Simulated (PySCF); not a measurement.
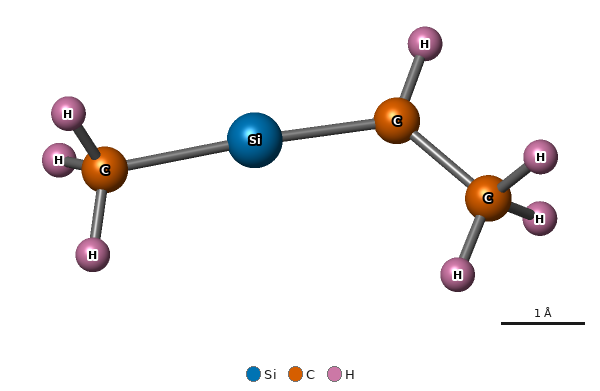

Figure 1. The input geometry (ball-and-stick view, seen at a tilt).

Geometry relaxation, with input and output: C3H7Si (charge +1)

System: C3H7Si, charge +1.
Method: PBE0-D3(BJ)/def2-SVP geometry optimisation, gas phase (PySCF 2.14.0).

## The input
```
{"job": {"xc": "PBE0", "basis": "def2-SVP", "d3": "d3bj", "grid": 1, "kind": "geom"}, "charge": 1, "multiplicity": 1}
Si    -0.228011    -0.042680     0.952512
C      0.291705     1.178112    -0.184969
C     -0.702757    -1.406257     2.127406
C      1.698880     1.377263    -0.714976
H     -0.432326     1.918224    -0.520539
H     -1.571942    -1.958981     1.752626
H      0.123935    -2.115167     2.246254
H     -0.950218    -1.003555     3.116955
H      2.393504     0.617574    -0.374885
H      1.672056     1.364219    -1.803131
H      2.070603     2.353273    -0.407338
```

The first line tells a small driver script what to run in PySCF; the rest is the geometry in Å.

Run on 1 CPU thread, shared host.

Launch command:
```bash
OMP_NUM_THREADS=1 python <driver script> task.json out
```

## Output
```
step   0  E = -407.20977327  max force = 0.025757
step   1  E = -407.21548022  max force = 0.006157
step   2  E = -407.21620410  max force = 0.004161
step   3  E = -407.21679461  max force = 0.008017
step   4  E = -407.21813031  max force = 0.014697
step   5  E = -407.21904883  max force = 0.013836
step   6  E = -407.22012646  max force = 0.005661
step   7  E = -407.22084032  max force = 0.002662
step   8  E = -407.22094721  max force = 0.002417
step   9  E = -407.22104601  max force = 0.001429
step  10  E = -407.22108222  max force = 0.001698
step  11  E = -407.22111135  max force = 0.000957
step  12  E = -407.22113116  max force = 0.000738
step  13  E = -407.22115414  max force = 0.000705
step  14  E = -407.22116812  max force = 0.000690
step  15  E = -407.22118235  max force = 0.000675
step  16  E = -407.22119441  max force = 0.000508
step  17  E = -407.22120812  max force = 0.000565
step  18  E = -407.22121819  max force = 0.000557
step  19  E = -407.22122208  max force = 0.000310
optimisation converged
```

## Trajectory as extended XYZ (Å, eV, eV/Å), 20 frames, from step=0 to step=19
```
11
Properties=species:S:1:pos:R:3:forces:R:3 step=0 energy=-11080.74233
Si   -0.2280   -0.0427    0.9525    0.4973   0.9983  -0.8952
C     0.2917    1.1781   -0.1850    0.2980  -1.3245   1.0309
C    -0.7028   -1.4063    2.1274   -0.2693   0.4439  -0.1313
C     1.6989    1.3773   -0.7150   -0.6985  -0.3559   0.4312
H    -0.4323    1.9182   -0.5205   -0.5766   0.0991   0.0648
H    -1.5719   -1.9590    1.7526   -0.1311  -0.0845  -0.2744
H     0.1239   -2.1152    2.2462    0.3889  -0.0978  -0.1564
H    -0.9502   -1.0036    3.1170    0.0618   0.2419   0.1258
H     2.3935    0.6176   -0.3749    0.3852  -0.2877   0.0893
H     1.6721    1.3642   -1.8031   -0.0573  -0.0440  -0.4605
H     2.0706    2.3533   -0.4073    0.1015   0.4113   0.1759
11
Properties=species:S:1:pos:R:3:forces:R:3 step=1 energy=-11080.89763
Si   -0.1494    0.1287    1.1173    0.1329   0.3166  -0.0024
C     0.3048    1.0274   -0.2597   -0.1227  -0.2588   0.2848
C    -0.7018   -1.1892    2.2768   -0.0448  -0.0355  -0.2488
C     1.6811    1.2024   -0.8276    0.0251   0.1256   0.0652
H    -0.4809    1.7274   -0.6026    0.0402  -0.1233   0.0467
H    -1.5620   -1.7209    1.8376   -0.0117  -0.0447   0.0272
H     0.1379   -1.9063    2.3690   -0.0148   0.0440  -0.0248
H    -0.9489   -0.7836    3.2694    0.0391   0.0644  -0.0354
H     2.4200    0.4845   -0.4494   -0.0234  -0.0266  -0.0230
H     1.6137    1.0919   -1.9220    0.0100  -0.0082  -0.0262
H     2.0518    2.2212   -0.6194   -0.0297  -0.0535  -0.0632
11
Properties=species:S:1:pos:R:3:forces:R:3 step=2 energy=-11080.91732
Si   -0.1273    0.1366    1.1533    0.1086   0.1409   0.2140
C     0.3357    1.0069   -0.2210    0.1012  -0.1079  -0.1538
C    -0.7163   -1.1890    2.2710   -0.1059  -0.0507  -0.1357
C     1.6880    1.2132   -0.8349   -0.0048   0.0238   0.0627
H    -0.4686    1.6793   -0.5645   -0.0789   0.0148   0.0113
H    -1.5749   -1.7124    1.8174    0.0060  -0.0116   0.0265
H     0.1180   -1.9099    2.3668    0.0129   0.0059  -0.0016
H    -0.9693   -0.7833    3.2615    0.0111  -0.0030   0.0038
H     2.4566    0.5200   -0.4705   -0.0263  -0.0095   0.0029
H     1.5883    1.0773   -1.9247   -0.0106  -0.0012  -0.0056
H     2.0360    2.2447   -0.6650   -0.0132  -0.0016  -0.0245
11
Properties=species:S:1:pos:R:3:forces:R:3 step=3 energy=-11080.93339
Si   -0.0903    0.1631    1.2071    0.0326   0.0849   0.3466
C     0.3639    0.9921   -0.1895    0.1324  -0.0566  -0.4123
C    -0.7270   -1.1849    2.2627   -0.0785  -0.0789  -0.0368
C     1.6919    1.2205   -0.8399   -0.0422  -0.0237   0.0476
H    -0.4671    1.6335   -0.5322   -0.0664   0.0688   0.0147
H    -1.5817   -1.6924    1.7847    0.0083   0.0183  -0.0015
H     0.1016   -1.9125    2.3530    0.0147  -0.0261   0.0174
H    -0.9885   -0.8009    3.2593   -0.0094  -0.0364   0.0177
H     2.4837    0.5561   -0.4732    0.0035   0.0107   0.0097
H     1.5662    1.0426   -1.9217   -0.0094   0.0055  -0.0020
H     2.0134    2.2660   -0.7210    0.0144   0.0337  -0.0013
11
Properties=species:S:1:pos:R:3:forces:R:3 step=4 energy=-11080.96974
Si    0.0194    0.2519    1.3792   -0.0850   0.1259   0.4803
C     0.4406    0.9427   -0.1045    0.1971  -0.0631  -0.7558
C    -0.7477   -1.1626    2.2349    0.0503  -0.1739   0.1577
C     1.6936    1.2337   -0.8510   -0.1292  -0.1463   0.0786
H    -0.4598    1.4993   -0.4331   -0.0487   0.1719   0.0007
H    -1.5892   -1.5985    1.6718    0.0057   0.0829  -0.0491
H     0.0568   -1.9207    2.2917   -0.0138  -0.0778   0.0362
H    -1.0385   -0.8714    3.2539   -0.0630  -0.0800   0.0133
H     2.5576    0.6752   -0.4744    0.0576   0.0446   0.0103
H     1.5161    0.9252   -1.8978   -0.0095   0.0142  -0.0043
H     1.9172    2.3086   -0.8811    0.0384   0.1014   0.0320
11
Properties=species:S:1:pos:R:3:forces:R:3 step=5 energy=-11080.99473
Si    0.1009    0.3510    1.5254   -0.1922   0.1167   0.5064
C     0.4780    0.9009   -0.0428    0.1500   0.0077  -0.7115
C    -0.7415   -1.1241    2.1982    0.1573  -0.2602   0.2644
C     1.6781    1.2180   -0.8423   -0.1041  -0.1851   0.0390
H    -0.4631    1.4077   -0.3548    0.0209   0.1748  -0.0496
H    -1.5661   -1.4795    1.5596   -0.0040   0.1180  -0.0499
H     0.0439   -1.9048    2.2009   -0.0415  -0.0837   0.0293
H    -1.0618   -0.9408    3.2328   -0.0925  -0.0769  -0.0111
H     2.5896    0.7578   -0.4459    0.0681   0.0547  -0.0160
H     1.4923    0.7992   -1.8509    0.0049   0.0215  -0.0207
H     1.8158    2.2979   -0.9909    0.0330   0.1124   0.0197
11
Properties=species:S:1:pos:R:3:forces:R:3 step=6 energy=-11081.02406
Si    0.1105    0.4073    1.5852   -0.1281   0.0609   0.2300
C     0.4740    0.8903   -0.0341   -0.0581   0.0241  -0.2911
C    -0.7295   -1.1122    2.1962    0.2030  -0.1777   0.1496
C     1.6676    1.1972   -0.8391    0.0043  -0.0934   0.0288
H    -0.4590    1.4155   -0.3502    0.0736   0.0661  -0.0517
H    -1.5429   -1.4250    1.5221   -0.0240   0.0841  -0.0236
H     0.0499   -1.8989    2.1691   -0.0366  -0.0371   0.0006
H    -1.0707   -0.9885    3.2325   -0.0740  -0.0141  -0.0192
H     2.5924    0.7731   -0.4314    0.0283   0.0249  -0.0220
H     1.4914    0.7476   -1.8376   -0.0108   0.0197  -0.0052
H     1.7826    2.2770   -1.0233    0.0224   0.0425   0.0039
11
Properties=species:S:1:pos:R:3:forces:R:3 step=7 energy=-11081.04348
Si    0.0544    0.4520    1.5657   -0.0612  -0.0486   0.0589
C     0.3980    0.9262   -0.0824   -0.1369   0.0321   0.1259
C    -0.6949   -1.1175    2.2046    0.1093   0.0228  -0.0382
C     1.6526    1.1614   -0.8185    0.0575   0.0655  -0.0259
H    -0.4769    1.5232   -0.4314    0.1184  -0.0736  -0.0581
H    -1.5071   -1.4338    1.5298   -0.0232  -0.0023   0.0106
H     0.1022   -1.8849    2.1642   -0.0141   0.0102  -0.0284
H    -1.0427   -1.0136    3.2410   -0.0170   0.0268  -0.0080
H     2.5367    0.6866   -0.3757   -0.0218  -0.0138  -0.0145
H     1.5039    0.7449   -1.8355   -0.0234   0.0173  -0.0035
H     1.8400    2.2389   -0.9725    0.0124  -0.0366  -0.0187
11
Properties=species:S:1:pos:R:3:forces:R:3 step=8 energy=-11081.04639
Si    0.0509    0.4704    1.5869   -0.0266   0.0007  -0.0288
C     0.3941    0.9261   -0.0720   -0.0290   0.0548   0.1243
C    -0.6885   -1.1117    2.1996    0.0535   0.0063  -0.0264
C     1.6486    1.1551   -0.8120    0.0214   0.0076   0.0022
H    -0.4731    1.5197   -0.4375    0.0336  -0.0490  -0.0489
H    -1.4996   -1.4181    1.5184   -0.0167  -0.0067   0.0126
H     0.1105   -1.8756    2.1446   -0.0109   0.0016  -0.0126
H    -1.0419   -1.0244    3.2356    0.0009   0.0085  -0.0030
H     2.5332    0.6824   -0.3685   -0.0078  -0.0165  -0.0101
H     1.4932    0.7300   -1.8244   -0.0167   0.0083  -0.0075
H     1.8388    2.2295   -0.9814   -0.0018  -0.0156  -0.0018
11
Properties=species:S:1:pos:R:3:forces:R:3 step=9 energy=-11081.04908
Si    0.0323    0.4893    1.5938    0.0077   0.0659  -0.0695
C     0.3809    0.9401   -0.0678    0.0582  -0.0020   0.0735
C    -0.6778   -1.1073    2.1957   -0.0329  -0.0121  -0.0234
C     1.6447    1.1463   -0.8011   -0.0157  -0.0354   0.0175
H    -0.4719    1.5281   -0.4643   -0.0470  -0.0037  -0.0174
H    -1.4927   -1.4162    1.5195   -0.0001  -0.0060   0.0031
H     0.1277   -1.8623    2.1254   -0.0011  -0.0050   0.0031
H    -1.0309   -1.0314    3.2327    0.0303  -0.0080   0.0101
H     2.5186    0.6560   -0.3565    0.0041  -0.0075  -0.0021
H     1.4794    0.7250   -1.8138   -0.0034   0.0032  -0.0045
H     1.8558    2.2157   -0.9742   -0.0002   0.0107   0.0096
11
Properties=species:S:1:pos:R:3:forces:R:3 step=10 energy=-11081.05006
Si    0.0224    0.5194    1.6067   -0.0227   0.0268  -0.0137
C     0.3661    0.9489   -0.0617    0.0873   0.0268   0.0082
C    -0.6651   -1.0964    2.1843   -0.0613  -0.0207   0.0041
C     1.6372    1.1324   -0.7867   -0.0361  -0.0426  -0.0195
H    -0.4814    1.5293   -0.4790   -0.0358   0.0024  -0.0122
H    -1.4814   -1.4033    1.5086    0.0058   0.0035   0.0024
H     0.1472   -1.8416    2.0940    0.0072  -0.0049   0.0076
H    -1.0135   -1.0430    3.2241    0.0356  -0.0159   0.0127
H     2.5023    0.6333   -0.3345    0.0058   0.0014   0.0033
H     1.4693    0.7068   -1.7976    0.0096   0.0071  -0.0022
H     1.8630    2.1975   -0.9688    0.0044   0.0160   0.0094
11
Properties=species:S:1:pos:R:3:forces:R:3 step=11 energy=-11081.05086
Si    0.0109    0.5222    1.6005   -0.0118   0.0233   0.0078
C     0.3634    0.9562   -0.0637    0.0425  -0.0245  -0.0357
C    -0.6643   -1.0971    2.1861   -0.0492  -0.0110  -0.0020
C     1.6374    1.1310   -0.7860   -0.0179  -0.0096  -0.0032
H    -0.4828    1.5322   -0.4908   -0.0192   0.0069   0.0099
H    -1.4854   -1.4094    1.5189    0.0031   0.0053  -0.0022
H     0.1509   -1.8384    2.0893    0.0078   0.0009   0.0021
H    -1.0030   -1.0453    3.2293    0.0318  -0.0065   0.0089
H     2.4975    0.6232   -0.3335    0.0027   0.0039   0.0031
H     1.4691    0.7132   -1.7999    0.0038   0.0050   0.0043
H     1.8727    2.1956   -0.9607    0.0063   0.0065   0.0071
11
Properties=species:S:1:pos:R:3:forces:R:3 step=12 energy=-11081.05140
Si    0.0050    0.5263    1.5988   -0.0101   0.0015   0.0199
C     0.3619    0.9564   -0.0653   -0.0001  -0.0274  -0.0379
C    -0.6642   -1.0963    2.1864   -0.0174   0.0020  -0.0037
C     1.6367    1.1294   -0.7857    0.0059   0.0162   0.0072
H    -0.4857    1.5299   -0.4946    0.0028  -0.0009   0.0099
H    -1.4902   -1.4084    1.5252   -0.0027   0.0043  -0.0001
H     0.1526   -1.8347    2.0795    0.0029   0.0030  -0.0036
H    -0.9913   -1.0494    3.2334    0.0183  -0.0001   0.0045
H     2.4953    0.6206   -0.3312   -0.0013   0.0012  -0.0006
H     1.4716    0.7151   -1.8013   -0.0018   0.0029   0.0028
H     1.8744    2.1946   -0.9559    0.0036  -0.0026   0.0017
11
Properties=species:S:1:pos:R:3:forces:R:3 step=13 energy=-11081.05202
Si   -0.0052    0.5329    1.5970   -0.0030  -0.0172   0.0167
C     0.3580    0.9543   -0.0689   -0.0339  -0.0210  -0.0193
C    -0.6627   -1.0948    2.1865    0.0203   0.0164  -0.0026
C     1.6354    1.1271   -0.7840    0.0247   0.0363   0.0184
H    -0.4903    1.5243   -0.5024    0.0173  -0.0066   0.0012
H    -1.4997   -1.4046    1.5384   -0.0076   0.0020   0.0022
H     0.1556   -1.8284    2.0581   -0.0066   0.0000  -0.0079
H    -0.9679   -1.0565    3.2403    0.0008   0.0033   0.0007
H     2.4914    0.6166   -0.3265   -0.0047  -0.0036  -0.0040
H     1.4755    0.7191   -1.8025   -0.0053  -0.0010  -0.0014
H     1.8761    2.1932   -0.9465   -0.0020  -0.0085  -0.0041
11
Properties=species:S:1:pos:R:3:forces:R:3 step=14 energy=-11081.05240
Si   -0.0122    0.5358    1.5948    0.0021  -0.0186   0.0046
C     0.3546    0.9512   -0.0725   -0.0355  -0.0086  -0.0005
C    -0.6607   -1.0944    2.1869    0.0334   0.0181   0.0018
C     1.6345    1.1271   -0.7822    0.0232   0.0314   0.0180
H    -0.4933    1.5186   -0.5099    0.0142  -0.0074  -0.0054
H    -1.5088   -1.4008    1.5516   -0.0073   0.0019   0.0014
H     0.1560   -1.8261    2.0400   -0.0120  -0.0050  -0.0074
H    -0.9477   -1.0614    3.2460   -0.0063   0.0025  -0.0006
H     2.4890    0.6152   -0.3232   -0.0038  -0.0045  -0.0042
H     1.4788    0.7243   -1.8033   -0.0036  -0.0029  -0.0028
H     1.8759    2.1940   -0.9388   -0.0045  -0.0068  -0.0050
11
Properties=species:S:1:pos:R:3:forces:R:3 step=15 energy=-11081.05279
Si   -0.0182    0.5358    1.5913    0.0056  -0.0110  -0.0111
C     0.3512    0.9461   -0.0773   -0.0194   0.0090   0.0168
C    -0.6576   -1.0952    2.1883    0.0347   0.0093   0.0085
C     1.6340    1.1297   -0.7803    0.0094   0.0114   0.0094
H    -0.4965    1.5095   -0.5194    0.0029  -0.0063  -0.0101
H    -1.5212   -1.3950    1.5706   -0.0049   0.0042  -0.0013
H     0.1527   -1.8288    2.0183   -0.0146  -0.0098  -0.0043
H    -0.9225   -1.0667    3.2532   -0.0086   0.0002  -0.0012
H     2.4878    0.6176   -0.3205   -0.0008  -0.0021  -0.0017
H     1.4836    0.7323   -1.8043    0.0003  -0.0034  -0.0020
H     1.8729    2.1980   -0.9305   -0.0046  -0.0014  -0.0030
11
Properties=species:S:1:pos:R:3:forces:R:3 step=16 energy=-11081.05312
Si   -0.0201    0.5323    1.5878    0.0058  -0.0004  -0.0200
C     0.3495    0.9407   -0.0812    0.0007   0.0218   0.0227
C    -0.6542   -1.0975    2.1903    0.0261  -0.0054   0.0128
C     1.6340    1.1348   -0.7794   -0.0057  -0.0101  -0.0013
H    -0.4996    1.4985   -0.5269   -0.0081  -0.0044  -0.0101
H    -1.5333   -1.3873    1.5893   -0.0024   0.0076  -0.0037
H     0.1452   -1.8375    1.9995   -0.0127  -0.0107  -0.0008
H    -0.8997   -1.0716    3.2600   -0.0067  -0.0014  -0.0015
H     2.4892    0.6258   -0.3190    0.0022   0.0019   0.0017
H     1.4888    0.7401   -1.8052    0.0033  -0.0026   0.0002
H     1.8664    2.2049   -0.9257   -0.0024   0.0037   0.0000
11
Properties=species:S:1:pos:R:3:forces:R:3 step=17 energy=-11081.05349
Si   -0.0185    0.5254    1.5841    0.0034   0.0098  -0.0212
C     0.3493    0.9339   -0.0846    0.0204   0.0290   0.0178
C    -0.6490   -1.1023    2.1931    0.0100  -0.0225   0.0131
C     1.6339    1.1440   -0.7791   -0.0186  -0.0287  -0.0113
H    -0.5042    1.4815   -0.5340   -0.0162  -0.0020  -0.0059
H    -1.5484   -1.3735    1.6128   -0.0004   0.0110  -0.0048
H     0.1311   -1.8549    1.9762   -0.0063  -0.0073   0.0029
H    -0.8712   -1.0795    3.2680   -0.0019  -0.0023  -0.0012
H     2.4935    0.6436   -0.3174    0.0043   0.0065   0.0051
H     1.4959    0.7484   -1.8057    0.0046  -0.0010   0.0028
H     1.8536    2.2167   -0.9241    0.0008   0.0074   0.0028
11
Properties=species:S:1:pos:R:3:forces:R:3 step=18 energy=-11081.05376
Si   -0.0139    0.5184    1.5826    0.0000   0.0109  -0.0126
C     0.3507    0.9288   -0.0856    0.0238   0.0237   0.0054
C    -0.6432   -1.1083    2.1952   -0.0047  -0.0268   0.0075
C     1.6332    1.1537   -0.7794   -0.0185  -0.0286  -0.0121
H    -0.5095    1.4640   -0.5373   -0.0141   0.0000   0.0000
H    -1.5608   -1.3571    1.6325    0.0002   0.0104  -0.0033
H     0.1156   -1.8745    1.9546    0.0012  -0.0014   0.0040
H    -0.8457   -1.0896    3.2740    0.0026  -0.0021  -0.0005
H     2.4989    0.6664   -0.3150    0.0038   0.0077   0.0054
H     1.5025    0.7528   -1.8049    0.0030   0.0000   0.0035
H     1.8384    2.2289   -0.9273    0.0026   0.0063   0.0028
11
Properties=species:S:1:pos:R:3:forces:R:3 step=19 energy=-11081.05387
Si   -0.0099    0.5150    1.5838   -0.0013   0.0044  -0.0023
C     0.3520    0.9273   -0.0842    0.0115   0.0100  -0.0032
C    -0.6390   -1.1129    2.1953   -0.0093  -0.0160   0.0006
C     1.6321    1.1597   -0.7795   -0.0079  -0.0120  -0.0047
H    -0.5137    1.4535   -0.5366   -0.0049   0.0013   0.0031
H    -1.5666   -1.3454    1.6416    0.0002   0.0051  -0.0008
H     0.1068   -1.8868    1.9404    0.0042   0.0024   0.0022
H    -0.8310   -1.0985    3.2761    0.0042  -0.0012   0.0002
H     2.5023    0.6836   -0.3120    0.0014   0.0045   0.0026
H     1.5057    0.7519   -1.8028    0.0004  -0.0005   0.0019
H     1.8275    2.2361   -0.9327    0.0016   0.0020   0.0003
```

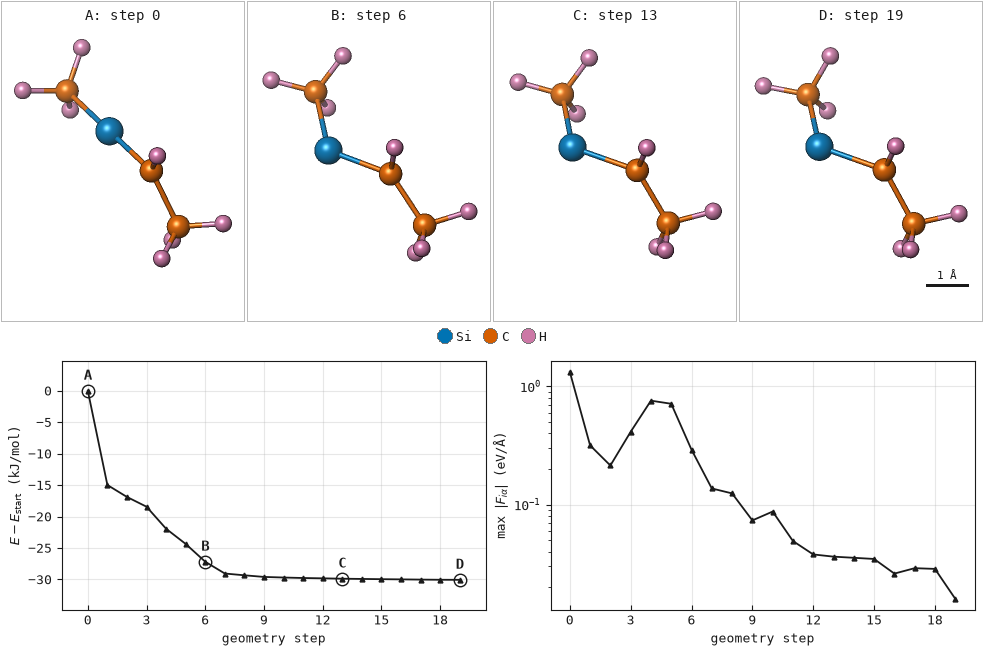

Figure 2. Frames of the relaxation (ball-and-stick view, seen at a tilt) above the curves, on which the letters mark them (steps are counted from 0).

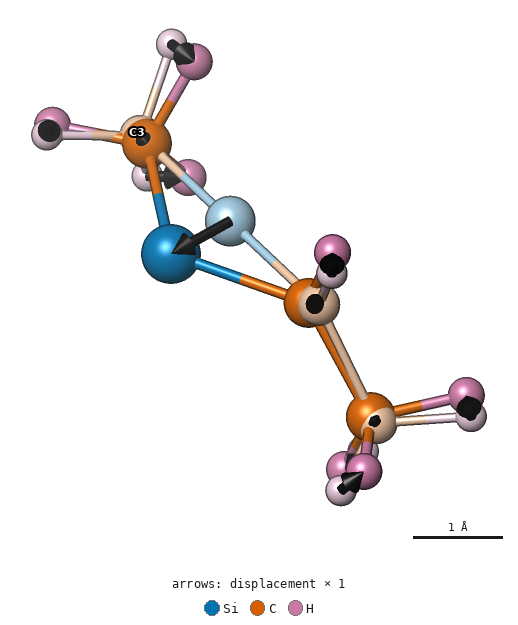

Figure 3. Start (faint) and end (solid) with the displacements as black arrows, at true length (ball-and-stick view, seen at a tilt). The two geometries are laid on each other by the best rigid fit. The atom that moves furthest after the best rigid fit is Si1 (0.80 Å). Largest moves by element: Si 0.80 Å, H 0.58 Å, C 0.27 Å. Among the contacts that change: C2–C4 1.517 → 1.475 Å, C2–H5 1.088 → 1.110 Å, C4–H11 1.089 → 1.105 Å, C4–H9 1.084 → 1.097 Å. Among the angles that change: C2–Si1–C3 176.7° → 126.2°, Si1–C2–H5 118.5° → 109.7°, Si1–C2–C4 126.5° → 131.6°. Over 19 geometry steps the energy falls by 30.1 kJ/mol. Largest force component: 1.3 eV/Å at the start, 0.016 eV/Å at the end. (Atoms are counted from 1 in the order of the input.)

## Key numbers

| quantity | value |
| --- | --- |
| outcome | converged |
| total energy | −407.221222 hartree |
| point group | C1 |
| wall time | 42 s |
| peak memory | 0.65 GiB |

Hardware used: one thread of Arm Neoverse V2. The machine was shared with other jobs.
